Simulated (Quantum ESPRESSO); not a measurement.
# Near-edge structure at the Sb K edge of Sb (Antimony, R-3m)

Aim: the near-edge shape at the Sb K edge of Sb (Antimony, R-3m), and what the core hole does to it.

Program: Quantum ESPRESSO 7.5. Level of theory: X-ray absorption near-edge structure, plane-wave PAW LDA, one-electron final states by a Lanczos continued fraction. Results are calculated unless marked as measured.

### 1. The structure

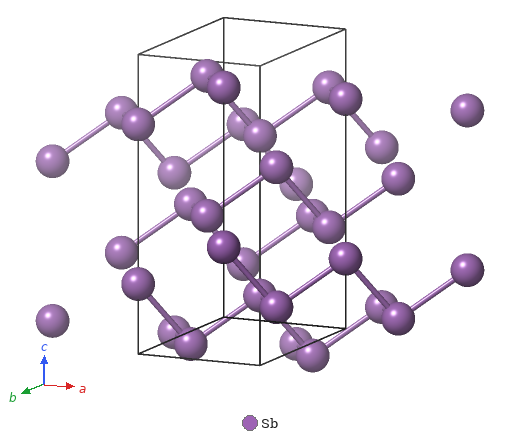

Start, viewed from a free direction; antimony purple. 2×2×1 cells are drawn. This picture shows the conventional cell, with its axes. Bonds to atoms that aren't drawn are left out. Some periodic images of atoms are drawn too.

### 2. Ground state of the crystal

A plain self-consistent run shows whether there is a gap, which decides the set-up of the core-hole run.

File scf.in:

```
&control
   calculation='scf', prefix='x', pseudo_dir='../pp', outdir='tmp', tprnfor=.true.
/
&system
   ibrav=0, nat=2, ntyp=2, nbnd=9
   ecutwfc=40, ecutrho=220
   occupations='smearing', smearing='mv', degauss=0.015
/
&electrons
   conv_thr=2.0e-08, electron_maxstep=120
   mixing_beta=0.5
/
ATOMIC_SPECIES
Sb3 1.0 Sb.lda-n-kjpaw.UPF
Sb 1.0 Sb.lda-n-kjpaw.UPF
CELL_PARAMETERS angstrom
  2.15420000 1.24372795 3.75800000
  -2.15420000 1.24372795 3.75800000
  0.00000000 -2.48745590 3.75800000
ATOMIC_POSITIONS crystal
Sb3  0.76651000 0.76651000 0.76651000
Sb   0.23349000 0.23349000 0.23349000
K_POINTS automatic
8 8 8 0 0 0
```

File Sb.lda-n-kjpaw.ld1.in:

```
&input
   title='Sb', zed=51., rel=1, iswitch=3, dft='PZ',
   config='[Kr] 5s2 5p3 4d10 5d-1'
/
&inputp
   file_pseudopw='Sb.lda-n-kjpaw.UPF', author='',
   lpaw=.true.,
   pseudotype=3,
   lloc=-1,
   rcloc=2.1,
   which_augfun='PSQ',
   rmatch_augfun_nc=.true.,
   nlcc=.true.,
   new_core_ps=.true.,
   rcore=2.0,
   tm=.true.,
   lgipaw_reconstruction=.true., use_paw_as_gipaw=.true.
/
6
5S  1  0  2.00  0.00  1.70  2.10  0.0
5S  1  0  0.00  6.30  1.70  2.10  0.0
5P  2  1  3.00  0.00  1.70  2.50  0.0
5P  2  1  0.00  6.30  1.70  2.50  0.0
5D  3  2  0.00  0.50  1.70  2.60  0.0
5D  3  2  0.00  4.30  1.70  2.60  0.0
```

Launch:

```console
OMP_NUM_THREADS=1 mpirun --oversubscribe --bind-to none -np 4 pw.x -nk 4 -in scf.in > scf.out
```

Output:

```text
     [... banner and references ...]
using ibrav=0 with symmetry is DISCOURAGED, use correct ibrav instead

     G-vector sticks info
     --------------------

     Using Slab Decomposition

     bravais-lattice index     =            0
     lattice parameter (alat)  =       8.5164  a.u.
     unit-cell volume          =     407.6768 (a.u.)^3
     number of atoms/cell      =            2
     number of atomic types    =            2
     number of electrons       =        10.00
     number of Kohn-Sham states=            9
     kinetic-energy cutoff     =      40.0000  Ry
     charge density cutoff     =     220.0000  Ry
     scf convergence threshold =      2.0E-08
     mixing beta               =       0.5000
     number of iterations used =            8  plain     mixing
     Exchange-correlation= SLA  PZ   NOGX NOGC
                           (   1   1   0   0   0   0   0)

     celldm(1)=   8.516357  celldm(2)=   0.000000  celldm(3)=   0.000000
     celldm(4)=   0.000000  celldm(5)=   0.000000  celldm(6)=   0.000000

     crystal axes: (cart. coord. in units of alat)
               a(1) = (   0.478003   0.275975   0.833877 )
               a(2) = (  -0.478003   0.275975   0.833877 )
               a(3) = (   0.000000  -0.551951   0.833877 )

     reciprocal axes: (cart. coord. in units 2 pi/alat)
               b(1) = (  1.046018  0.603918  0.399739 )
               b(2) = ( -1.046018  0.603918  0.399739 )
               b(3) = ( -0.000000 -1.207837  0.399739 )

     PseudoPot. #1 for Sb:     Pseudo is Projector augmented-wave + core cor, Zval =  5.0

     PseudoPot. #2 for Sb:     Pseudo is Projector augmented-wave + core cor, Zval =  5.0

     atomic species   valence    mass     pseudopotential
     Sb3               5.00     1.00000     Sb( 1.00)
     Sb                5.00     1.00000     Sb( 1.00)

      6 Sym. Ops. (no inversion) found

   Cartesian axes

     site n.     atom                  positions (alat units)
         1        Sb3    tau(   1) = (   0.0000000  -0.0000000   1.9175243  )
         2        Sb     tau(   2) = (   0.0000000   0.0000000   0.5841056  )

     number of k points=    65  Marzari-Vanderbilt smearing, width (Ry)=  0.0150
                       cart. coord. in units 2pi/alat
        k(    1) = (   0.0000000   0.0000000   0.0000000), wk =   0.0039062
        k(    2) = (  -0.0000000  -0.1509796   0.0499674), wk =   0.0234375
        k(    3) = (  -0.0000000  -0.3019592   0.0999348), wk =   0.0234375
        k(    4) = (  -0.0000000  -0.4529389   0.1499023), wk =   0.0234375
        k(    5) = (   0.0000000   0.6039185  -0.1998697), wk =   0.0117188
[...]
k(   63) = (   0.9152653   0.5284287  -0.2498371), wk =   0.0234375
        k(   64) = (   0.9152653   0.3774491  -0.1998697), wk =   0.0234375
        k(   65) = (   0.0000000   0.0000000  -0.5996091), wk =   0.0039062

     Dense  grid:    22455 G-vectors     FFT dimensions: (  45,  45,  45)

     Smooth grid:    13955 G-vectors     FFT dimensions: (  36,  36,  36)

     Initial potential from superposition of free atoms

     starting charge       9.9990, renormalised to      10.0000
     Starting wfcs are    8 randomized atomic wfcs +    1 random wfcs
     Checking if some PAW data can be deallocated...

     per-process dynamical memory:    41.0 Mb

     Self-consistent Calculation

     iteration #  1     ecut=    40.00 Ry     beta= 0.50
     Davidson diagonalization with overlap
     ethr =  1.00E-02,  avg # of iterations =  6.6

     Threshold (ethr) on eigenvalues was too large:
     Diagonalizing with lowered threshold

     Davidson diagonalization with overlap
     ethr =  7.32E-05,  avg # of iterations =  5.8

     total energy              =    -673.24289197 Ry
     estimated scf accuracy    <       0.00736314 Ry

     iteration #  2     ecut=    40.00 Ry     beta= 0.50
     Davidson diagonalization with overlap
[...]
12.6586

          k = 0.0000 0.6039-0.1999 (  1762 PWs)   bands (ev):

    -3.9729  -3.2432   4.5138   4.6295   6.1549   6.1871   6.5984   6.9394
    14.1236

          k =-0.1308-0.0755 0.0999 (  1740 PWs)   bands (ev):

[...]
k =-0.1308-0.2265 0.1499 (  1745 PWs)   bands (ev):

[...]
k =-0.1308 0.6794-0.1499 (  1754 PWs)   bands (ev):

[...]
k =-0.1308 0.5284-0.0999 (  1749 PWs)   bands (ev):

[...]
k =-0.1308 0.3774-0.0500 (  1747 PWs)   bands (ev):

[...]
k =-0.1308 0.2265 0.0000 (  1734 PWs)   bands (ev):

[...]
k =-0.2615 0.7549-0.0999 (  1738 PWs)   bands (ev):

[...]
k =-0.2615 0.6039-0.0500 (  1746 PWs)   bands (ev):

[...]
k =-0.2615 0.4529 0.0000 (  1744 PWs)   bands (ev):

[...]
k =-0.3923 0.8304-0.0500 (  1738 PWs)   bands (ev):

[...]
k =-0.3923 0.6794 0.0000 (  1736 PWs)   bands (ev):

[...]
k = 0.5230 0.3020-0.3997 (  1738 PWs)   bands (ev):

[...]
k =-0.0000 0.0000 0.1499 (  1737 PWs)   bands (ev):

[...]
k = 0.0000 0.7549-0.0999 (  1751 PWs)   bands (ev):

[...]
k = 0.0000 0.6039-0.0500 (  1757 PWs)   bands (ev):

[...]
k = 0.0000 0.4529 0.0000 (  1746 PWs)   bands (ev):

[...]
k = 0.0000 0.3020 0.0500 (  1736 PWs)   bands (ev):

[...]
k =-0.1308 0.8304-0.0500 (  1739 PWs)   bands (ev):

[...]
k =-0.1308 0.6794 0.0000 (  1746 PWs)   bands (ev):

[...]
k = 0.6538 0.3774-0.3498 (  1740 PWs)   bands (ev):

[...]
k = 0.6538-0.0755-0.1999 (  1750 PWs)   bands (ev):

[...]
k =-0.0000-0.1510 0.3498 (  1739 PWs)   bands (ev):

[...]
k = 0.0000 0.9059 0.0000 (  1742 PWs)   bands (ev):

[...]
k = 0.0000 0.7549 0.0500 (  1745 PWs)   bands (ev):

[...]
k = 0.0000 0.6039 0.0999 (  1744 PWs)   bands (ev):

[...]
k =-0.1308-0.0755 0.3997 (  1735 PWs)   bands (ev):

[...]
k =-0.1308 0.9814 0.0500 (  1736 PWs)   bands (ev):

[...]
k =-0.1308 0.8304 0.0999 (  1742 PWs)   bands (ev):

[...]
k =-0.1308 0.6794 0.1499 (  1742 PWs)   bands (ev):

[...]
k =-0.0000-0.0000 0.4497 (  1745 PWs)   bands (ev):

[...]
k = 0.0000 1.0569 0.0999 (  1719 PWs)   bands (ev):

[...]
k = 0.0000 0.9059 0.1499 (  1733 PWs)   bands (ev):

[...]
k = 0.9153 0.5284-0.2498 (  1722 PWs)   bands (ev):

    -4.7155  -2.4193   3.5711   4.4113   5.4076   7.5665   7.5825   8.9530
    12.3662

          k = 0.9153 0.3774-0.1999 (  1724 PWs)   bands (ev):

    -4.4045  -2.3844   2.3995   3.2443   6.0972   6.6632   9.6443  10.2408
    12.1986

          k = 0.0000 0.0000-0.5996 (  1712 PWs)   bands (ev):

    -4.7947  -2.5839   5.1372   5.1372   5.8970   6.5742   6.5742   7.5400
    13.5056

     the Fermi energy is     6.5032 ev

!    total energy              =    -673.24266660 Ry
     total all-electron energy =    -25904.578345 Ry
     estimated scf accuracy    <          4.7E-09 Ry
     smearing contrib. (-TS)   =      -0.00013834 Ry
     internal energy E=F+TS    =    -673.24252826 Ry

     The total energy is F=E-TS. E is the sum of the following terms:
     one-electron contribution =       8.83880572 Ry
     hartree contribution      =       0.92588873 Ry
     xc contribution           =     -24.55565187 Ry
     ewald contribution        =     -23.96766339 Ry
     one-center paw contrib.   =    -634.48390745 Ry

     convergence has been achieved in   6 iterations

     Forces acting on atoms (cartesian axes, Ry/au):

     atom    1 type  1   force =    -0.00000000   -0.00000000   -0.00174251
     atom    2 type  2   force =     0.00000000    0.00000000    0.00174251

     Total force =     0.002464     Total SCF correction =     0.000004

     XML data file, charge density, pseudopotentials, collected wavefunctions

=------------------------------------------------------------------------------=
   JOB DONE.
=------------------------------------------------------------------------------=
```

Elapsed: 5.3 s, on 4 MPI ranks of INTEL XEON PLATINUM 8581C at 2.10GHz (Emerald Rapids), shared host; peak memory 0.09 GiB; 21 s of CPU time.

Absorbing atoms carry a label of their own (element plus a letter or digit), as the spectrum program needs them as separate species.

The mesh shows no gap, so the system is treated as a metal and the core electron is put at the Fermi level (neutral cell).

### 3. Spectrum without a core hole, Sb atom 1

Without a hole the spectrum is the empty density of states of the right symmetry on the absorber, weighted by matrix elements. It needs only the small cell and serves as the baseline.

The absorber has 3 Sb at 2.91 Å and 3 Sb at 3.35 Å (distorted octahedral, site symmetry 3m).

File xspectra.in:

```
&input_xspectra
   calculation='xanes_dipole', edge='K'
   prefix='x', outdir='tmp', xiabs=1, xe0=6.5032
   xonly_plot=.false., x_save_file='xanes.sav'
   xniter=3000, xcheck_conv=20, xerror=0.005
   xcoordcrys=.false., xepsilon(1)=1, xepsilon(2)=0, xepsilon(3)=0
/
&plot
   xnepoint=501, xemin=-10, xemax=70, terminator=.true., cut_occ_states=.true.
   xgamma=0.4
/
&pseudos
   filecore='../Sb.wfc'
/
&cut_occ
   cut_desmooth=0.1, cut_stepl=0.05, cut_stepu=0.05, cut_ierror=1e-5
/
7 7 7 0 0 0
```

Launch:

```console
OMP_NUM_THREADS=1 mpirun --oversubscribe --bind-to none -np 4 xspectra.x -nk 4 -in xspectra.in > xspectra.out
```

Output:

```text
     [... banner and references ...]
Reading input_file

     calculation: xanes_dipole

     xepsilon  [cartesian coordinates]:   1.000000   0.000000   0.000000

     xonly_plot: FALSE
        => complete calculation: Lanczos + spectrum plot

     filecore (core-wavefunction file): ../Sb.wfc

     main plot parameters:
        cut_occ_states: TRUE
        gamma_mode:  constant
        -> using xgamma [eV]:  0.40
        xemin [eV]: -10.00
        xemax [eV]:  70.00
        xnepoint:  501
        xe0 [eV]:   6.503200 (energy zero read in input file)

[...]
x_save_file name:
     ->  xanes.sav
     x_save_file version:  2

     ... End STEP 1 ...

     ... Begin STEP 2 ...

     The spectrum is calculated using the following parameters:
        xe0 [eV]:    6.5032
        the occupied states are elimintate from the spectrum
        xemin [eV]: -10.00
        xemax [eV]:  70.00
        xnepoint:  501
        constant broadening parameter [eV]:    0.400
        Core level energy [eV]: -0.3049E+05
         (from electron binding energy of neutral atoms in X-ray data booklet)

     Cross-section successfully written in xanes.dat

     ... End STEP 2 ...

                                END JOB XSpectra
```

The job ended after 56 s (4 MPI ranks; peak memory 0.08 GiB).

The core hole lives too briefly for so narrow a line (tabulated full width 9.2 eV). The run keeps xgamma small, and the tables are broadened afterwards: Lorentzian half width 4.58 eV (not a setting of the program: the run's 0.4 eV curve was folded afterwards with a further Lorentzian).

The Sb K spectrum, Sb atom 1, no core hole (energy from the energy zero of the input (xe0, at the border of filled and empty states); intensity scaled to a mean of 1 over the first 20 eV; folded afterwards to Lorentzian half width 4.58 eV; the points at xe0, where the cut of filled states can leave a spike, are interpolated; polarised curves are means over the symmetry-equivalent atoms):

| E (eV) | isotropic | ε ⊥ c | ε ∥ c |
| --- | --- | --- | --- |
| -2.0 | 0.62 | 0.63 | 0.60 |
| -0.5 | 0.81 | 0.81 | 0.79 |
| 1.0 | 0.99 | 1.00 | 0.97 |
| 2.5 | 1.12 | 1.13 | 1.10 |
| 4.0 | 1.16 | 1.17 | 1.15 |
| 5.5 | 1.13 | 1.14 | 1.11 |
| 7.0 | 1.06 | 1.07 | 1.04 |
| 8.5 | 1.00 | 1.01 | 0.97 |
| 10.0 | 0.96 | 0.97 | 0.94 |
| 11.5 | 0.94 | 0.95 | 0.93 |
| 13.0 | 0.93 | 0.93 | 0.93 |
| 14.5 | 0.92 | 0.92 | 0.94 |
| 16.0 | 0.93 | 0.92 | 0.95 |
| 17.5 | 0.94 | 0.93 | 0.95 |
| 19.0 | 0.95 | 0.94 | 0.97 |
| 20.5 | 0.97 | 0.96 | 0.97 |
| 22.0 | 0.97 | 0.97 | 0.97 |
| 23.5 | 0.97 | 0.98 | 0.96 |
| 25.0 | 0.96 | 0.96 | 0.94 |
| 26.5 | 0.94 | 0.95 | 0.93 |
| 28.0 | 0.92 | 0.93 | 0.91 |
| 29.5 | 0.91 | 0.92 | 0.89 |
| 31.0 | 0.90 | 0.91 | 0.89 |

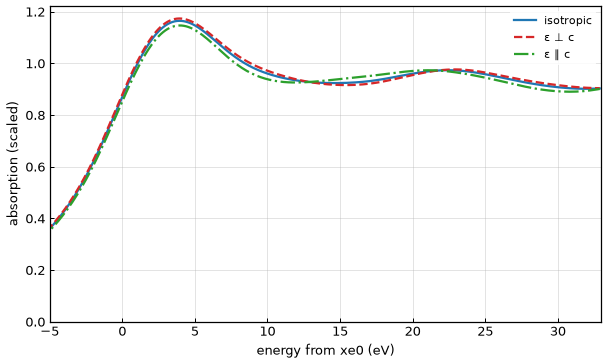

The Sb K edge, Sb atom 1, no core hole: main maxima at 3.9 and 22.5 eV.

Main maxima below 30 eV (height): 3.9 eV (1.17) and 22.5 eV (0.97). A K edge sees empty p states on the absorber.

### 4. Reference energy of the supercell

The photon energy needs a difference of total energies, so the cell and mesh of the coming hole run are first run without a hole.

File scf.in:

```
&control
   calculation='scf', prefix='x', pseudo_dir='../pp', outdir='tmp', tprnfor=.true.
/
&system
   ibrav=0, nat=8, ntyp=1, nbnd=24
   ecutwfc=40, ecutrho=220
   occupations='smearing', smearing='mv', degauss=0.015
/
&electrons
   conv_thr=8.0e-08, electron_maxstep=120
   mixing_beta=0.5
/
ATOMIC_SPECIES
Sb 1.0 Sb.lda-n-kjpaw.UPF
CELL_PARAMETERS angstrom
  4.30840000 2.48745590 -3.75800000
  4.30840000 -2.48745590 3.75800000
  0.00000000 -4.97491180 -3.75800000
ATOMIC_POSITIONS crystal
Sb   0.23349000 0.76651000 0.23349000
Sb   0.73349000 0.76651000 0.73349000
Sb   0.23349000 0.26651000 0.73349000
Sb   0.73349000 0.26651000 0.23349000
Sb   0.76651000 0.23349000 0.76651000
Sb   0.26651000 0.23349000 0.26651000
Sb   0.76651000 0.73349000 0.26651000
Sb   0.26651000 0.73349000 0.76651000
K_POINTS automatic
4 4 4 0 0 0
```

Launch:

```console
OMP_NUM_THREADS=1 mpirun --oversubscribe --bind-to none -np 4 pw.x -nk 4 -in scf.in > scf.out
```

Output:

```text
     [... banner and references ...]
[banner, memory and clock lines left out]
Found identity + ( -0.5000  0.0000 -0.5000) symmetry
     This is a supercell, fractional translations are disabled
     using ibrav=0 with symmetry is DISCOURAGED, use correct ibrav instead

     G-vector sticks info

     bravais-lattice index     =            0
     lattice parameter (alat)  =      11.7820  a.u.
     unit-cell volume          =    1630.7074 (a.u.)^3
[...]
atom    3 type  1   force =    -0.00000626   -0.00000361   -0.00024200
[...]
atom    7 type  1   force =     0.00000626    0.00000361    0.00024200
     atom    8 type  1   force =     0.00000000   -0.00000723    0.00024200

     Total force =     0.000675     Total SCF correction =     0.000226
     SCF correction compared to forces is large: reduce conv_thr to get better values

     XML data file, charge density, pseudopotentials, collected wavefunctions
[key lines of the parts left out:]
!    total energy              =   -2692.96898094 Ry
the Fermi energy is     6.1805 ev
convergence has been achieved in   7 iterations
```

Elapsed: 17 s, on 4 MPI ranks; peak memory 0.19 GiB; 69 s of CPU time.

Reference energy: -1409798.951 eV with the cores included.

### 5. The atom with a core hole

The frozen core must hold the hole, so the absorber gets a data set of its own.

File Sb.lda-n-kjpaw-1sch.ld1.in:

```
&input
   title='Sb', zed=51., rel=1, iswitch=3, dft='PZ',
   config='1s1 2s2 2p6 3s2 3p6 3d10 4s2 4p6 5s2 5p4 4d10 5d-1'
/
&inputp
   file_pseudopw='Sb.lda-n-kjpaw-1sch.UPF', author='',
   lpaw=.true.,
   pseudotype=3,
   lloc=-1,
   rcloc=2.1,
   which_augfun='PSQ',
   rmatch_augfun_nc=.true.,
   nlcc=.true.,
   new_core_ps=.true.,
   rcore=2.0,
   tm=.true.,
   zval=6,
   lgipaw_reconstruction=.true., use_paw_as_gipaw=.true.
/
6
5S  1  0  2.00  0.00  1.70  2.10  0.0
5S  1  0  0.00  6.30  1.70  2.10  0.0
5P  2  1  4.00  0.00  1.70  2.50  0.0
5P  2  1  0.00  6.30  1.70  2.50  0.0
5D  3  2  0.00  0.50  1.70  2.60  0.0
5D  3  2  0.00  4.30  1.70  2.60  0.0
```

Launch:

```console
ld1.x < Sb.lda-n-kjpaw-1sch.ld1.in > Sb.lda-n-kjpaw-1sch.ld1.out
```

Output:

```text
     [... banner and references ...]
PAW data will be used for GIPAW calculation
     --------------------------- All-electron run ----------------------------

     Sb
     scalar relativistic calculation

     atomic number is 51.00
     dft =PZ   lsd =0 sic =0 latt =0  beta=0.20 tr2=1.0E-14
     Exchange-correlation= PZ
                           (   1   1   0   0   0   0   0)
     mesh =1243 r(mesh) =  98.80758 a.u. xmin = -7.00 dx = 0.01250
     1 Ry =  13.60569312 eV, c = 137.03599908

     n l     nl                  e(Ry)          e(Ha)          e(eV)
     1 0     1S 1( 1.00)     -2274.4241     -1137.2121    -30945.1168
     2 0     2S 1( 2.00)      -351.7115      -175.8557     -4785.2784
     2 1     2P 1( 6.00)      -319.2742      -159.6371     -4343.9470
[...]
3 2     3D 1(10.00)       -41.2815       -20.6408      -561.6638
[...]
4 2     4D 1(10.00)        -3.0857        -1.5428       -41.9825

     final scf error:  9.9E-15 reached in  40 iterations

     Etot =  -10703.794606 Ry,   -5351.897303 Ha, -145632.544664 eV

     Ekin =   11110.148294 Ry,    5555.074147 Ha,  151161.268246 eV
     Encl =  -26407.784882 Ry,  -13203.892441 Ha, -359296.217158 eV
     Eh   =    4891.750838 Ry,    2445.875419 Ha,   66555.660740 eV
     Exc  =    -297.908857 Ry,    -148.954429 Ha,   -4053.256491 eV

     normalization and overlap integrals

     s(1S/1S) =  1.000000  <r> =   0.0283  <r2> =    0.0011  r(max) =   0.0182
     s(1S/2S) = -0.014058
     s(1S/3S) = -0.005920
     s(1S/4S) = -0.002697
[...]
s(2S/2S) =  1.000000  <r> =   0.1210  <r2> =    0.0173  r(max) =   0.1021
[...]
s(2P/2P) =  1.000000  <r> =   0.1050  <r2> =    0.0135  r(max) =   0.0815
[...]
Ekin =   11110.148294 Ry,    5555.074147 Ha,  151161.268246 eV
     Encl =  -26407.784882 Ry,  -13203.892441 Ha, -359296.217158 eV
     Eh   =    4891.750838 Ry,    2445.875419 Ha,   66555.660740 eV
     Exc  =    -297.908857 Ry,    -148.954429 Ha,   -4053.256491 eV

     normalization and overlap integrals

[...]
s(3S/5S) = -0.000373
[...]
s(3P/5P) = -0.000259
     s(3D/3D) =  1.000000  <r> =   0.2968  <r2> =    0.1043  r(max) =   0.2389
     s(3D/4D) = -0.000624
     s(4S/4S) =  1.000000  <r> =   0.7696  <r2> =    0.6699  r(max) =   0.7087
     s(4S/5S) = -0.000236
     s(4P/4P) =  1.000000  <r> =   0.8222  <r2> =    0.7715  r(max) =   0.7358
     s(4P/5P) = -0.000164
     s(5S/5S) =  1.000000  <r> =   2.0916  <r2> =    4.9745  r(max) =   1.7872
     s(5P/5P) =  1.000000  <r> =   2.6620  <r2> =    8.2245  r(max) =   2.1558
     s(4D/4D) =  1.000000  <r> =   0.9716  <r2> =    1.1110  r(max) =   0.8132

     ------------------------ End of All-electron run ------------------------

     ---------------------- Testing the pseudopotential ----------------------

     Sb
     scalar relativistic calculation

     atomic number is 51.00   valence charge is  6.00
     dft = SLA  PZ   NOGX NOGC   lsd =0 sic =0 latt =0  beta=0.20 tr2=1.0E-14
     mesh =1243 r(mesh) =  98.80758 xmin = -7.00 dx = 0.01250

     n l     nl             e AE (Ry)        e PS (Ry)    De AE-PS (Ry)
     1 0     5S   1( 2.00)       -1.11146       -1.11146        0.00000
     2 1     5P   1( 4.00)       -0.45102       -0.45102        0.00000

     eps = 1.2E-15  iter =  3

     Etot =  -10703.794606 Ry,   -5351.897303 Ha, -145632.544664 eV
     Etotps =  -309.189382 Ry,    -154.594691 Ha,   -4206.735848 eV

     Ekin =      34.136596 Ry,      17.068298 Ha,     464.452052 eV
     Encl =     -58.614108 Ry,     -29.307054 Ha,    -797.485563 eV
     Ehrt =      13.196984 Ry,       6.598492 Ha,     179.554119 eV
     Ecxc =    -297.908855 Ry,    -148.954427 Ha,   -4053.256456 eV
     (Ecc =      -6.663477 Ry,      -3.331739 Ha,     -90.661225 eV)

     ---------------------- End of pseudopotential test ----------------------
```

Elapsed: 0.97 s, on 1 MPI rank; peak memory 0.13 GiB.

Removing the core electron and adding it to the valence shell costs the free atom 30587.5 eV.

(Part 1 of 3 ends here.)

[Banner, clock and machine lines of the logs are left out without a mark of their own.]

[Logs are printed without paths, hosts, clocks, repeated set-up lines and the standing remarks that a program may print on its own settings, such as how far it seeks lower states.]

[Hosts, paths, dates, database ids (printed as entryN), source tags and the programs' standing remarks are cut or masked in the printed files.]

[Lists of maxima count a maximum above −3 eV only where it reaches 4 % of the highest in the window and stands out from its surroundings by 2 % of it (1.5 % where it reaches 55 %); shoulders and weaker maxima are passed over, and of the rest the first, up to two pre-edge ones and the few strongest are named.]
